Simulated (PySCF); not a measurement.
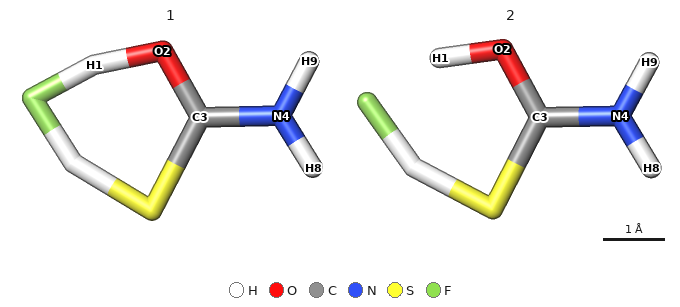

Two geometries of CH4FNOS (coarse preliminary run), drawn at one scale. One is the start of a relaxation, the other its converged end. Style: stick. Shown face on.

The calculation used RKS PBE0-D4/def2-SVP, partitioned rational-function steps on a Bofill-updated Hessian (PySCF 2.14.0). 

### Which of the two is the end point?

Structure 1 is the relaxed one. The reaction that was planned forms S5–H6, H1–F7 and breaks H1–O2, H6–F7 (atoms numbered from 1 in input order). The largest move after the best rigid fit is that of an H atom, 0.15 Å. By element the largest moves are H 0.15 Å, F 0.11 Å, S 0.03 Å, O 0.02 Å, N 0.01 Å, C 0.01 Å. Some distances before and after: F–H 1.409 → 1.162 Å, H–O 1.062 → 1.175 Å, F–H 1.320 → 1.273 Å, H–S 1.494 → 1.527 Å. New bonds form, among them: F–H (1.41 → 1.16 Å). Bond angles that change, for instance: C–S–H 89.6° → 86.7°, H–O–C 111.0° → 108.2°. After 4 geometry steps the energy has fallen by 16.9 kJ/mol.

Time and hardware: the PySCF run behind this (9 atoms in its input) took 38 s (wall time) on 4 threads of Arm Neoverse V1. The host was shared, so the time is rough.
